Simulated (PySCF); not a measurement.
**Run report: BBrF$_{3}$ (charge −1), geometry relaxation**

BBrF$_{3}$, charge −1, computed with PBE0-D3(BJ)/def2-SVPD geometry optimisation, gas phase (PySCF 2.14.0).

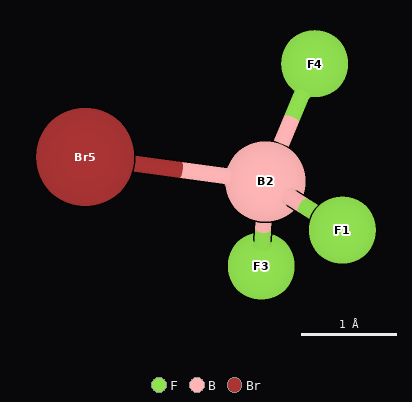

Figure 1. The structure as given in the input (ball-and-stick view, seen at a tilt; atoms are numbered from 1 in the order of the input). Bond lengths as drawn: B–Br 2.03 Å and B–F 1.38 to 1.41 Å.

### Input file
```
{"job": {"xc": "PBE0", "basis": "def2-SVPD", "d3": "d3bj", "grid": 2, "kind": "geom", "shake": 0.01}, "charge": -1, "multiplicity": 1, "parts": [{"atoms": "0-3", "charge": 0, "multiplicity": 1}, {"atoms": "4-4", "charge": -1, "multiplicity": 1}]}
F     -0.479861    -0.315751     1.163415
B     -0.322350     0.234910    -0.101443
F     -0.161807    -0.774947    -1.026157
F      0.808474     1.081766    -0.109606
Br    -1.974340     1.301699    -0.618710
```

The first line tells a small driver script what to run in PySCF; the rest is the geometry in Å.

Hardware: 1 CPU thread, shared host.

Run as:
```bash
OMP_NUM_THREADS=1 python <driver script> task.json out
```

### Output
```
step   0  E = -2897.69047261  max force = 0.025381
step   1  E = -2897.69259151  max force = 0.008295
step   2  E = -2897.69270946  max force = 0.003481
step   3  E = -2897.69274709  max force = 0.000692
step   4  E = -2897.69275242  max force = 0.000778
step   5  E = -2897.69275529  max force = 0.000368
optimisation converged
```

### Trajectory as extended XYZ (Å, eV, eV/Å), 6 frames, from step=0 to step=5
```
5
Properties=species:S:1:pos:R:3:forces:R:3 step=0 energy=-78850.17402
F    -0.4799   -0.3157    1.1634   -0.2162   0.1217   0.1732
B    -0.3224    0.2349   -0.1014    1.3051  -0.2052   0.3792
F    -0.1618   -0.7750   -1.0262    0.0196  -0.2533  -0.4100
F     0.8085    1.0818   -0.1096   -0.4884  -0.1328  -0.0363
Br   -1.9743    1.3017   -0.6187   -0.6201   0.4696  -0.1062
5
Properties=species:S:1:pos:R:3:forces:R:3 step=1 energy=-78850.23168
F    -0.5925   -0.2736    1.1284    0.0486  -0.0266  -0.0293
B    -0.3530    0.2521   -0.1269   -0.4265  -0.2183  -0.0931
F    -0.2278   -0.7344   -1.0907    0.0286   0.0577   0.1025
F     0.7032    1.1204   -0.1345    0.3198   0.2070   0.0098
Br   -2.1049    1.3979   -0.6529    0.0295  -0.0198   0.0101
5
Properties=species:S:1:pos:R:3:forces:R:3 step=2 energy=-78850.23488
F    -0.5900   -0.2786    1.1250    0.0133   0.0114   0.0049
B    -0.3582    0.2537   -0.1284   -0.1790  -0.0941  -0.0466
F    -0.2268   -0.7329   -1.0880    0.0089   0.0377   0.0151
F     0.7088    1.1228   -0.1334    0.0903   0.0789   0.0047
Br   -2.1089    1.3974   -0.6518    0.0665  -0.0339   0.0219
5
Properties=species:S:1:pos:R:3:forces:R:3 step=3 energy=-78850.23591
F    -0.5885   -0.2817    1.1235    0.0086  -0.0046   0.0097
B    -0.3623    0.2528   -0.1298   -0.0315   0.0356  -0.0161
F    -0.2269   -0.7293   -1.0913    0.0104  -0.0039  -0.0089
F     0.7086    1.1264   -0.1326   -0.0113  -0.0141   0.0045
Br   -2.1059    1.3943   -0.6465    0.0237  -0.0130   0.0107
5
Properties=species:S:1:pos:R:3:forces:R:3 step=4 energy=-78850.23605
F    -0.5864   -0.2843    1.1223   -0.0025  -0.0104   0.0095
B    -0.3641    0.2531   -0.1307    0.0073   0.0400  -0.0024
F    -0.2262   -0.7268   -1.0940    0.0007  -0.0127  -0.0142
F     0.7072    1.1271   -0.1318   -0.0131  -0.0098   0.0010
Br   -2.1055    1.3934   -0.6425    0.0075  -0.0071   0.0061
5
Properties=species:S:1:pos:R:3:forces:R:3 step=5 energy=-78850.23613
F    -0.5843   -0.2882    1.1205   -0.0021  -0.0074   0.0026
B    -0.3648    0.2538   -0.1315    0.0155   0.0189   0.0042
F    -0.2262   -0.7238   -1.0977   -0.0007  -0.0077  -0.0088
F     0.7060    1.1284   -0.1310   -0.0066  -0.0048   0.0002
Br   -2.1058    1.3923   -0.6369   -0.0061   0.0010   0.0018
```

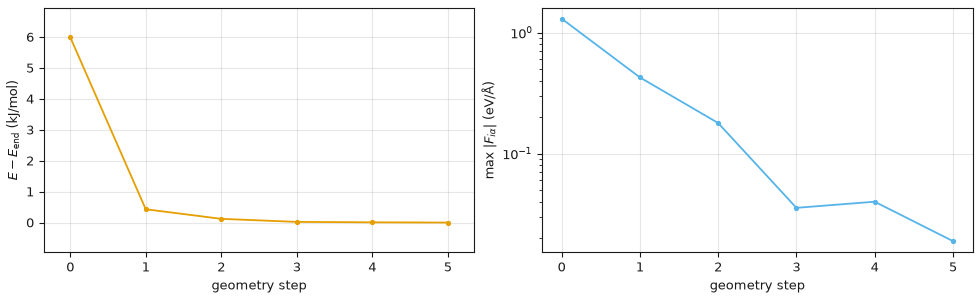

Figure 2. Progress of the relaxation, step by step (steps are counted from 0).

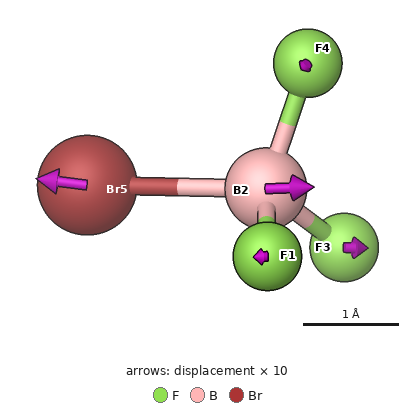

Figure 3. The starting structure with the displacements as pink arrows, magnified 10 times (ball-and-stick view, seen at a tilt). The two geometries are laid on each other by the best rigid fit. Br5 moves most after the best rigid fit: 0.056 Å. Largest moves by element: Br 0.056 Å, B 0.055 Å, F 0.028 Å. Distances before and after: B2–Br5 2.033 → 2.141 Å, B2–F4 1.413 → 1.383 Å, F1–B2 1.388 → 1.382 Å. Among the angles that change: F1–B2–Br5 110.3° → 107.1°, F1–B2–F3 109.5° → 111.8°. Over 5 geometry steps the energy falls by 5.99 kJ/mol. The largest force component goes from 1.3 to 0.019 eV/Å. (Atoms are counted from 1 in the order of the input.)

### Key numbers

```csv
quantity,value
outcome,converged
total energy,−2897.692755 hartree
point group,C3v
wall time,18 s
peak memory,0.58 GiB
```

Hardware: one thread of AMD EPYC 9R45. The machine was shared with other jobs.
